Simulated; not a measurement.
**C3H6O2: relaxing the atoms, harmonic vibrations, saddle search and single point**

Aim: for C3H6O2, 7 runs in a chain (relaxing the atoms, harmonic vibrations, saddle search and single point).

Computed with an electronic-structure code (DFT B3LYP+D3(BJ), Gaussian basis cc-pV(T+d)Z, unless a step's input says otherwise).

## Step 1: The system as given

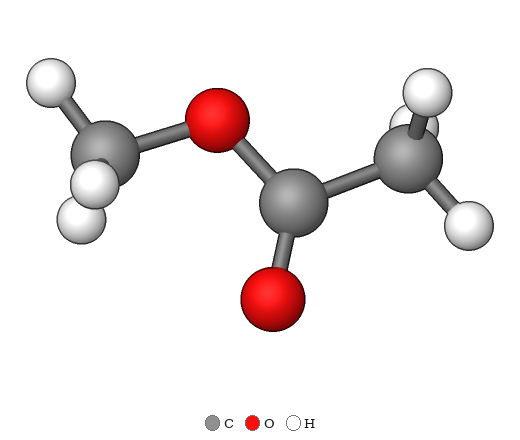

Start, viewed from a chosen angle; carbon grey, oxygen red, hydrogen white.

Coordinates:

```xyz
11

C     1.8222    0.0737   -0.0799
C     0.4124   -0.4187    0.0388
O     0.1003   -1.5894    0.2038
O    -0.4555    0.6250   -0.0641
C    -1.8290    0.2477    0.0381
H     2.0378    0.7788    0.7268
H     1.9692    0.5461   -1.0543
H     2.5099   -0.7727    0.0043
H    -2.0997   -0.4378   -0.7711
H    -2.0309   -0.2045    1.0142
H    -2.4367    1.1518   -0.0566
```

## Step 2: Relaxing the atoms: C3H6O2

input.yaml reads:

```yaml
relax:
  f_tol: 0.001
  max_steps: 200
crystal:
  periodic: [false, false, false]
  atoms:
    - { symbol: C, position_ang: [1.82221, 0.0737, -0.07985] }
    - { symbol: C, position_ang: [0.41237, -0.41867, 0.03882] }
    - { symbol: O, position_ang: [0.10029, -1.58938, 0.20384] }
    - { symbol: O, position_ang: [-0.45547, 0.62497, -0.06412] }
    - { symbol: C, position_ang: [-1.82902, 0.24766, 0.03811] }
    - { symbol: H, position_ang: [2.03781, 0.77884, 0.72678] }
    - { symbol: H, position_ang: [1.96918, 0.54609, -1.05432] }
    - { symbol: H, position_ang: [2.50989, -0.7727, 0.00426] }
    - { symbol: H, position_ang: [-2.09968, -0.43783, -0.77111] }
    - { symbol: H, position_ang: [-2.03089, -0.20452, 1.01422] }
    - { symbol: H, position_ang: [-2.43669, 1.15184, -0.05664] }
basis:
  gaussian: { orbitals: "cc-pV(T+d)Z.json" }
hamiltonian:
  xc: { name: B3LYP }
  dispersion: d3bj
accuracy: high
output:
  orbitals: {}
```

Command:

```sh
> dft run input.yaml --threads 4 --pin off --max-ram 16384MiB --backend cpu --events-out ev --progress --plain --runs-dir out
```

Output, shortened:

```text
Warning: RAYON_NUM_THREADS=4 ignored (pool sized by the plan → 4); use --threads N
[...]
Functional definition: B3LYP
[...]
4666 factors; integrals over basis functions are off by at most 1.7e-9 eV
[...]
mean field -7306.08883264 eV, -268.4938123546 hartree, gradient 8.1e-8 eV, S^2 0.000000; 0 other end points of the search recorded, 0 dependent functions left out
[...]
reference -7306.08887527 eV, -268.4938139213 hartree; 20, 20 occupied and 214, 214 virtual orbitals, 4666 factors
relax step   1: F+E_penalty+E_count = -7306.38831376 eV  Δ(F+E_penalty+E_count) = +0.000e0 eV  max|allowed force component| = 1.643e0 eV/Å  Δτ_max = 0.0000 Å  (32 SCF iters, accepted)
[...]
relax step   6: F+E_penalty+E_count = -7306.44225043 eV  Δ(F+E_penalty+E_count) = -1.548e-7 eV  max|allowed force component| = 2.180e-3 eV/Å  Δτ_max = 0.0002 Å  (31 SCF iters, accepted)
[...]
relax step   7: F+E_penalty+E_count = -7306.44225055 eV  Δ(F+E_penalty+E_count) = -1.236e-7 eV  max|allowed force component| = 4.561e-4 eV/Å  Δτ_max = 0.0001 Å  (30 SCF iters, accepted)
4666 factors; integrals over basis functions are off by at most 1.8e-9 eV
mean field -7306.14278850 eV, -268.4957951958 hartree, gradient 3.1e-8 eV, S^2 0.000000; 1 other end points of the search recorded, 0 dependent functions left out
[...]
reference -7306.14283106 eV, -268.4957967598 hartree; 20, 20 occupied and 214, 214 virtual orbitals, 4666 factors
Total energy: -7306.44229311 eV, -268.5068017873 hartree
Atom 0 at     1.833689     0.065291    -0.079188 Å, force     0.000199    -0.000033    -0.000098 eV/Å
Atom 1 at     0.416374    -0.423482     0.039282 Å, force    -0.000221     0.000456     0.000236 eV/Å
Atom 2 at     0.079546    -1.568226     0.201872 Å, force    -0.000089    -0.000376    -0.000041 eV/Å
Atom 3 at    -0.456945     0.600933    -0.060932 Å, force     0.000045    -0.000145    -0.000042 eV/Å
Atom 4 at    -1.843706     0.242506     0.039352 Å, force     0.000223     0.000051    -0.000036 eV/Å
Atom 5 at     2.041738     0.794331     0.703719 Å, force    -0.000026     0.000081     0.000001 eV/Å
Atom 6 at     1.974692     0.566930    -1.036372 Å, force     0.000060     0.000105    -0.000040 eV/Å
Atom 7 at     2.514771    -0.775349     0.004429 Å, force    -0.000202    -0.000024     0.000000 eV/Å
Atom 8 at    -2.116477    -0.452245    -0.752993 Å, force    -0.000046    -0.000063     0.000006 eV/Å
Atom 9 at    -2.048856    -0.222934     1.001731 Å, force    -0.000027    -0.000063     0.000020 eV/Å
Atom 10 at    -2.394827     1.172245    -0.060910 Å, force     0.000084     0.000010    -0.000006 eV/Å
Dipole moment:    -0.016111     0.381936    -0.049292 e Å
```

It took 2.2 min on 4 threads of Intel Xeon Platinum 8488C (Sapphire Rapids), shared host; peak memory 1.9 GiB.

The steps of the relaxation:

| step | energy from step 1 (eV) | largest force component (eV/Å) |
| --- | --- | --- |
| 1 | 0.0000 | 1.6429 |
| 2 | -0.0489 | 0.3539 |
| 3 | -0.0539 | 0.0433 |
| 4 | -0.0539 | 0.0160 |
| 5 | -0.0539 | 0.0023 |
| 6 | -0.0539 | 0.0022 |
| 7 | -0.0539 | 0.0005 |

Step 1 is the start.

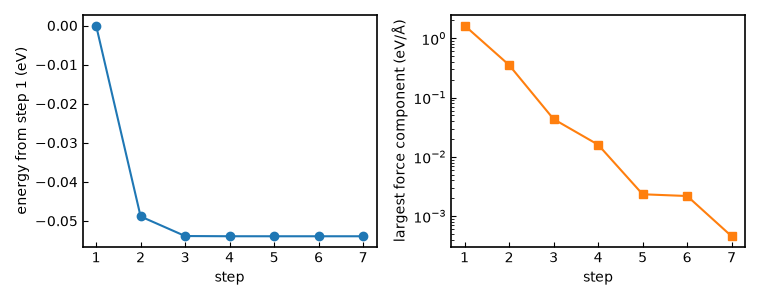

Energy and largest force along the relaxation.

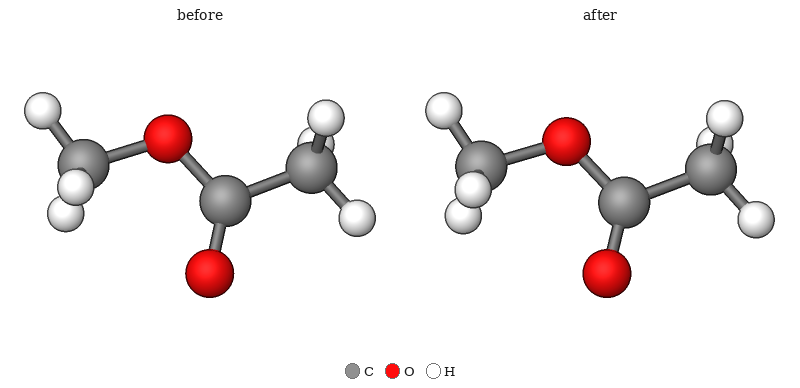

Before and after, at one scale.

Before: Bond lengths: C1–C2 1.498 Å, C2–O3 1.223 Å, C2–O4 1.361 Å, O4–C5 1.428 Å, C1–H6 1.093 Å, C1–H7 1.093 Å, C1–H8 1.094 Å, C5–H9 1.095 Å, C5–H10 1.095 Å, C5–H11 1.094 Å. Angles (14 of 16 angles, heavy atoms first): C1–C2–O3 124.4°, C1–C2–O4 110.0°, O3–C2–O4 125.6°, C2–O4–C5 113.9°, C2–C1–H6 109.8°, C2–C1–H7 109.8°, C2–C1–H8 109.3°, O4–C5–H9 110.5°, O4–C5–H10 110.5°, O4–C5–H11 108.0°, H6–C1–H7 110.7°, H6–C1–H8 108.6°, H7–C1–H8 108.6°, H9–C5–H10 110.8°.

After: Bond lengths: C1–C2 1.504 Å, C2–O3 1.204 Å, C2–O4 1.350 Å, O4–C5 1.436 Å, C1–H6 1.090 Å, C1–H7 1.090 Å, C1–H8 1.085 Å, C5–H9 1.089 Å, C5–H10 1.089 Å, C5–H11 1.085 Å. Angles (14 of 16 angles, heavy atoms first): C1–C2–O3 125.7°, C1–C2–O4 110.9°, O3–C2–O4 123.4°, C2–O4–C5 115.5°, C2–C1–H6 109.9°, C2–C1–H7 109.9°, C2–C1–H8 109.5°, O4–C5–H9 110.5°, O4–C5–H10 110.5°, O4–C5–H11 105.7°, H6–C1–H7 107.4°, H6–C1–H8 110.1°, H7–C1–H8 110.1°, H9–C5–H10 108.9°.

## Step 3: Harmonic vibrations

It takes the final geometry of step 2.

input.yaml reads:

```yaml
crystal:
  periodic: [false, false, false]
  atoms:
    - { symbol: C, position_ang: [1.83368889, 0.06529108, -0.07918811] }
    - { symbol: C, position_ang: [0.41637388, -0.42348202, 0.03928182] }
    - { symbol: O, position_ang: [0.07954628, -1.56822596, 0.2018716] }
    - { symbol: O, position_ang: [-0.4569447, 0.60093288, -0.06093154] }
    - { symbol: C, position_ang: [-1.84370578, 0.24250595, 0.03935218] }
    - { symbol: H, position_ang: [2.04173768, 0.79433055, 0.70371853] }
    - { symbol: H, position_ang: [1.97469198, 0.56693033, -1.03637174] }
    - { symbol: H, position_ang: [2.51477142, -0.77534865, 0.00442864] }
    - { symbol: H, position_ang: [-2.11647727, -0.45224529, -0.75299262] }
    - { symbol: H, position_ang: [-2.04885587, -0.22293415, 1.00173083] }
    - { symbol: H, position_ang: [-2.3948265, 1.17224525, -0.06090959] }
basis:
  gaussian: { orbitals: "cc-pV(T+d)Z.json" }
hamiltonian:
  xc: { name: B3LYP }
  dispersion: d3bj
accuracy: high
phonons: {}
```

Command:

```sh
> dft run input.yaml --threads 4 --pin off --max-ram 16384MiB --backend cpu --events-out ev --progress --plain --runs-dir out
```

Output, shortened:

```text
Warning: RAYON_NUM_THREADS=4 ignored (pool sized by the plan → 4); use --threads N
[...]
[... 1 set-up line as earlier in the session ...]
[...]
4656 factors; integrals over basis functions are off by at most 1.8e-9 eV
[...]
mean field -7306.14278821 eV, -268.4957951851 hartree, gradient 6.7e-8 eV, S^2 0.000000; 0 other end points of the search recorded, 0 dependent functions left out
[...]
reference -7306.14283073 eV, -268.4957967479 hartree; 20, 20 occupied and 214, 214 virtual orbitals, 4656 factors
[...]
4656 factors; integrals over basis functions are off by at most 1.8e-9 eV
[...]
mean field -7306.14267682 eV, -268.4957910919 hartree, gradient 1.1e-8 eV, S^2 0.000000; 0 other end points of the search recorded, 0 dependent functions left out
[...]
reference -7306.14271936 eV, -268.4957926550 hartree; 20, 20 occupied and 214, 214 virtual orbitals, 4656 factors
[...]
4656 factors; integrals over basis functions are off by at most 1.8e-9 eV
[...]
4656 factors; integrals over basis functions are off by at most 1.8e-9 eV
mean field -7306.14279212 eV, -268.4957953291 hartree, gradient 2.5e-8 eV, S^2 0.000000; 0 other end points of the search recorded, 0 dependent functions left out
[...]
reference -7306.14283465 eV, -268.4957968918 hartree; 20, 20 occupied and 214, 214 virtual orbitals, 4656 factors
[...]
4656 factors; integrals over basis functions are off by at most 1.8e-9 eV
mean field -7306.14274887 eV, -268.4957937394 hartree, gradient 2.3e-8 eV, S^2 0.000000; 0 other end points of the search recorded, 0 dependent functions left out
[...]
reference -7306.14279139 eV, -268.4957953022 hartree; 20, 20 occupied and 214, 214 virtual orbitals, 4656 factors
[...]
4656 factors; integrals over basis functions are off by at most 1.8e-9 eV
[...]
mean field -7306.14274560 eV, -268.4957936194 hartree, gradient 8.2e-9 eV, S^2 0.000000; 0 other end points of the search recorded, 0 dependent functions left out
[...]
reference -7306.14278812 eV, -268.4957951821 hartree; 20, 20 occupied and 214, 214 virtual orbitals, 4656 factors
```

## Step 4: The log goes on: min-vib

Output, continued, shortened:

```text
[...]
4656 factors; integrals over basis functions are off by at most 1.8e-9 eV
mean field -7306.14272416 eV, -268.4957928316 hartree, gradient 9.3e-9 eV, S^2 0.000000; 0 other end points of the search recorded, 0 dependent functions left out
[...]
reference -7306.14276669 eV, -268.4957943944 hartree; 20, 20 occupied and 214, 214 virtual orbitals, 4656 factors
[...]
4656 factors; integrals over basis functions are off by at most 1.8e-9 eV
mean field -7306.14273446 eV, -268.4957932101 hartree, gradient 2.7e-8 eV, S^2 0.000000; 0 other end points of the search recorded, 0 dependent functions left out
[...]
reference -7306.14277699 eV, -268.4957947729 hartree; 20, 20 occupied and 214, 214 virtual orbitals, 4656 factors
[...]
4656 factors; integrals over basis functions are off by at most 1.8e-9 eV
[...]
Atom 4 at    -1.843706     0.242506     0.039352 Å, force     0.000225     0.000051    -0.000036 eV/Å
Atom 5 at     2.041738     0.794331     0.703719 Å, force    -0.000027     0.000081     0.000001 eV/Å
Atom 6 at     1.974692     0.566930    -1.036372 Å, force     0.000060     0.000105    -0.000040 eV/Å
Atom 7 at     2.514771    -0.775349     0.004429 Å, force    -0.000203    -0.000023     0.000000 eV/Å
Atom 8 at    -2.116477    -0.452245    -0.752993 Å, force    -0.000043    -0.000064     0.000008 eV/Å
Atom 9 at    -2.048856    -0.222934     1.001731 Å, force    -0.000024    -0.000064     0.000018 eV/Å
Atom 10 at    -2.394827     1.172245    -0.060910 Å, force     0.000084     0.000011    -0.000006 eV/Å
Dipole moment:    -0.016111     0.381936    -0.049292 e Å
Vibrations: 50.01 133.59 178.70 284.10 425.17 610.63 644.85 857.55 986.16 1069.47 1071.76 1177.07 1210.23 1267.70 1399.75 1471.78 1475.39 1478.87 1485.35 1501.54 1804.01 3050.26 3052.84 3109.79 3118.63 3151.73 3157.82 cm⁻¹, zero-point energy 2.431624 eV
```

Run time: 15 min. Hardware: 4 threads of Intel Xeon Platinum 8488C (Sapphire Rapids), shared host; peak memory 1.9 GiB.

Harmonic frequencies from the force constants, with rigid motions projected out (i: imaginary):

```tsv
mode	cm⁻¹
1	50
2	134
3	179
4	284
5	425
6	611
7	645
8	858
9	986
10	1070
11	1072
12	1177
13	1210
14	1268
15	1400
16	1472
17	1476
18	1479
19	1486
20	1502
21	1805
22	3051
23	3053
24	3110
25	3119
26	3152
27	3158
```

## Step 5: Saddle search

It takes the final geometry of step 2: a group of atoms is turned.

Edit input.yaml of step 3 so:

```diff
@@ -8,5 +8,5 @@
     - { symbol: C, position_ang: [-1.84370578, 0.24250595, 0.03935218] }
-    - { symbol: H, position_ang: [2.04173768, 0.79433055, 0.70371853] }
-    - { symbol: H, position_ang: [1.97469198, 0.56693033, -1.03637174] }
-    - { symbol: H, position_ang: [2.51477142, -0.77534865, 0.00442864] }
+    - { symbol: H, position_ang: [2.38278641, -0.16302051, 0.83409794] }
+    - { symbol: H, position_ang: [1.84397435, 1.14805156, -0.20267191] }
+    - { symbol: H, position_ang: [2.31102867, -0.41090078, -0.92944006] }
     - { symbol: H, position_ang: [-2.11647727, -0.45224529, -0.75299262] }
@@ -20,2 +20,15 @@
 accuracy: high
-phonons: {}
+saddle:
+  mode_guess:
+    - [0.0, 0.0, 0.0]
+    - [0.0, 0.0, 0.0]
+    - [0.0, 0.0, 0.0]
+    - [0.0, 0.0, 0.0]
+    - [0.0, 0.0, 0.0]
+    - [0.27596, -0.89324, -0.42762]
+    - [0.03348, 0.14916, 1.01661]
+    - [-0.31994, 0.76932, -0.60899]
+    - [0.0, 0.0, 0.0]
+    - [0.0, 0.0, 0.0]
+    - [0.0, 0.0, 0.0]
+  f_tol: 0.001
```

Command:

```sh
> dft run input.yaml --threads 4 --pin off --max-ram 16384MiB --backend cpu --events-out ev --progress --plain --runs-dir out
```

Output:

```text
Warning: RAYON_NUM_THREADS=4 ignored (pool sized by the plan → 4); use --threads N
Engine: dft, x86_64-unknown-linux-gnu
[... 1 set-up line as earlier in the session ...]
  parameter a0 = 0.2
  parameter ax = 0.72
  parameter ac = 0.81
  exchange = (1 - a0 - ax)*slater_x + ax*b88_x + a0*exact_x
  correlation = (1 - ac)*vwn_rpa_c + ac*lyp_c
4662 factors; integrals over basis functions are off by at most 1.7e-9 eV
mean field evaluation 1: about -7297.0642 eV, gradient 6.9e1 eV
mean field evaluation 2: about -7290.9386 eV, gradient 9.0e1 eV
mean field evaluation 4: about -7305.9742 eV, gradient 4.7e0 eV
mean field evaluation 8: about -7306.1221 eV, gradient 6.3e-1 eV
mean field evaluation 16: about -7306.1228 eV, gradient 2.5e-5 eV
mean field -7306.12280679 eV, -268.4950608815 hartree, gradient 6.4e-9 eV, S^2 0.000000; 0 other end points of the search recorded, 0 dependent functions left out
[... 5 lines left out ...]
mean field -7306.12271671 eV, -268.4950575712 hartree, gradient 1.4e-8 eV, S^2 0.000000; 0 other end points of the search recorded, 0 dependent functions left out
[... 4 lines left out ...]
mean field -7306.12400960 eV, -268.4951050841 hartree, gradient 2.1e-8 eV, S^2 0.000000; 0 other end points of the search recorded, 0 dependent functions left out
[... 4 lines left out ...]
mean field -7306.12643699 eV, -268.4951942890 hartree, gradient 1.2e-8 eV, S^2 0.000000; 0 other end points of the search recorded, 0 dependent functions left out
[... from here on, the SCF cycles and remarks between the steps are left out, and one step in 2 is shown ...]
saddle step   1: F+E_penalty+E_count = -7306.42223705 eV  max|allowed force component| = 4.974e-1 eV/Å  curvature = -0.0189 eV/Å²  mode residual = 4.42e-1 eV/Å²  Δτ_max = 0.0000 Å  (1 rotations, 4 force calls, 111 SCF iters)  cluster: 3 rotations left out, max|force component along them| = 2.837e-12 eV/Å
saddle step   2: F+E_penalty+E_count = -7306.43107968 eV  max|allowed force component| = 9.940e-2 eV/Å  curvature = -0.0058 eV/Å²  mode residual = 3.18e-1 eV/Å²  Δτ_max = 0.0337 Å  (1 rotations, 4 force calls, 121 SCF iters)  cluster: 3 rotations left out, max|force component along them| = 1.598e-11 eV/Å
saddle step   4: F+E_penalty+E_count = -7306.43354517 eV  max|allowed force component| = 3.163e-2 eV/Å  curvature = -0.0119 eV/Å²  mode residual = 2.50e-1 eV/Å²  Δτ_max = 0.0120 Å  (1 rotations, 4 force calls, 110 SCF iters)  cluster: 3 rotations left out, max|force component along them| = 2.592e-11 eV/Å
saddle step   6: F+E_penalty+E_count = -7306.43397341 eV  max|allowed force component| = 1.662e-2 eV/Å  curvature = -0.0137 eV/Å²  mode residual = 1.92e-1 eV/Å²  Δτ_max = 0.0054 Å  (1 rotations, 4 force calls, 110 SCF iters)  cluster: 3 rotations left out, max|force component along them| = 2.028e-11 eV/Å
saddle step   8: F+E_penalty+E_count = -7306.43409125 eV  max|allowed force component| = 9.286e-3 eV/Å  curvature = -0.0145 eV/Å²  mode residual = 1.52e-1 eV/Å²  Δτ_max = 0.0022 Å  (1 rotations, 4 force calls, 108 SCF iters)  cluster: 3 rotations left out, max|force component along them| = 5.134e-11 eV/Å
saddle step  10: F+E_penalty+E_count = -7306.43412920 eV  max|allowed force component| = 8.018e-3 eV/Å  curvature = -0.0149 eV/Å²  mode residual = 1.23e-1 eV/Å²  Δτ_max = 0.0011 Å  (1 rotations, 4 force calls, 107 SCF iters)  cluster: 3 rotations left out, max|force component along them| = 4.825e-11 eV/Å
saddle step  12: F+E_penalty+E_count = -7306.43414257 eV  max|allowed force component| = 6.051e-3 eV/Å  curvature = -0.0152 eV/Å²  mode residual = 1.02e-1 eV/Å²  Δτ_max = 0.0007 Å  (1 rotations, 4 force calls, 102 SCF iters)  cluster: 3 rotations left out, max|force component along them| = 6.384e-10 eV/Å
saddle step  14: F+E_penalty+E_count = -7306.43414763 eV  max|allowed force component| = 4.124e-3 eV/Å  curvature = -0.0152 eV/Å²  mode residual = 9.75e-2 eV/Å²  Δτ_max = 0.0005 Å  (0 rotations, 3 force calls, 73 SCF iters)  cluster: 3 rotations left out, max|force component along them| = 4.986e-10 eV/Å
saddle step  16: F+E_penalty+E_count = -7306.43414962 eV  max|allowed force component| = 2.707e-3 eV/Å  curvature = -0.0153 eV/Å²  mode residual = 9.15e-2 eV/Å²  Δτ_max = 0.0003 Å  (0 rotations, 3 force calls, 73 SCF iters)  cluster: 3 rotations left out, max|force component along them| = 3.869e-10 eV/Å
saddle step  18: F+E_penalty+E_count = -7306.43415041 eV  max|allowed force component| = 1.748e-3 eV/Å  curvature = -0.0152 eV/Å²  mode residual = 9.15e-2 eV/Å²  Δτ_max = 0.0002 Å  (0 rotations, 3 force calls, 72 SCF iters)  cluster: 3 rotations left out, max|force component along them| = 4.496e-10 eV/Å
saddle step  19: F+E_penalty+E_count = -7306.43415061 eV  max|allowed force component| = 9.189e-4 eV/Å  curvature = -0.0146 eV/Å²  mode residual = 9.18e-2 eV/Å²  Δτ_max = 0.0001 Å  (20 rotations, 26 force calls, 645 SCF iters)  cluster: 3 rotations left out, max|force component along them| = 3.280e-10 eV/Å
[...]
Error: the saddle search stopped after 19 steps at a force within `saddle.f_tol`, on a geometry that it can call neither a saddle nor a minimum. The deciding curvature is -0.015 ± 0.077 eV/Å² (`saddle.curvature_tol` = 5.0e-2) with a residual of 9.18e-2 eV/Å² (`saddle.rotation.residual_tol` = 1.0e-1); the other curvature read beside it is +0.070 ± 0.070 eV/Å². A curvature within its tolerance of zero comes of noisy forces (tighten `saddle.dr2_threshold` and, under a hybrid functional on plane waves, `saddle.exx_energy_threshold`; in a Gaussian basis set `accuracy: high`), of a flat stretch of a valley (tighten `saddle.f_tol`), or of solves that end off the electron count, as they can under `cold` smearing where the levels leave a gap (set `scf.occupations.method` to `fixed`, `gaussian`, `fermi_dirac` or, not under a hybrid functional, `methfessel_paxton`). For a residual above its tolerance raise `saddle.rotation.max_rotations` and `saddle.rotation.max_unguided_rotations`, or loosen `saddle.rotation.residual_tol` where the forces' noise keeps it out of reach. The ± is a reading's asymmetry, taken as the error of a positive curvature. Such a curvature stays undecided where it or the other curvature read, less its own ±, is not over `saddle.curvature_tol`. A negative one must be confirmed at half of `saddle.amplitude`, with the atoms moved between the exchange–correlation grid's points (not under `hamiltonian.xc: hf`) and by an estimate at the nearby stationary point. Where `saddle.amplitude` is far under its default, raise it towards the default first. Otherwise see `saddle.amplitude`. From 18 of its steps this search moved with no negative curvature along its mode to follow. A search started from a geometry of this one does not count those moves and, where it converges, warns only of its own. With `saddle.order_check` unset, a search from the last step can check the order less strictly than this one. `saddle.order_check: true` asks for the full check and warns where it cannot tell
F+E_penalty+E_count at the last step = -7306.43415061 eV
to start another search from the last step: its geometry and its mode (saddle.mode_guess, Cartesian), with saddle.order_check: true (the message says why):
  atoms:
    - { symbol: C, position_ang: [1.83413247, 0.08331663, -0.07621227] }
    - { symbol: C, position_ang: [0.41384368, -0.40084201, 0.03948043] }
    - { symbol: O, position_ang: [0.08906950, -1.54948549, 0.20110710] }
    - { symbol: O, position_ang: [-0.46966081, 0.61386112, -0.05992989] }
    - { symbol: C, position_ang: [-1.85236795, 0.23783109, 0.04033482] }
    - { symbol: H, position_ang: [2.37472810, -0.19939241, 0.82630833] }
    - { symbol: H, position_ang: [1.88806443, 1.15849757, -0.21786324] }
    - { symbol: H, position_ang: [2.31002217, -0.42535773, -0.91376805] }
    - { symbol: H, position_ang: [-2.11581840, -0.45979187, -0.75251744] }
    - { symbol: H, position_ang: [-2.05070421, -0.23128280, 1.00225655] }
    - { symbol: H, position_ang: [-2.41472062, 1.16086391, -0.05899581] }
  mode_guess:
    - [0.00016318, 0.00249871, 0.01926421]
    - [0.00425312, 0.01343550, 0.10824024]
    - [0.01246044, 0.04227490, 0.33208333]
    - [-0.00431398, -0.01786209, -0.12824244]
    - [-0.00220539, -0.00910534, -0.07025738]
    - [0.18165546, -0.41118119, -0.22587468]
    - [0.01530388, 0.05592113, 0.43825743]
    - [-0.20233612, 0.34440092, -0.30646356]
    - [0.01095285, -0.17990324, 0.07626626]
    - [-0.00735115, 0.19444834, 0.02775770]
    - [-0.00858230, -0.03492764, -0.27103111]
  order_check: true
```

It took 24 min on 4 threads of Intel Xeon Platinum 8488C (Sapphire Rapids), shared host; peak memory 1.9 GiB.

The run did not end at a result.

(Part 1 of 2 ends here.)
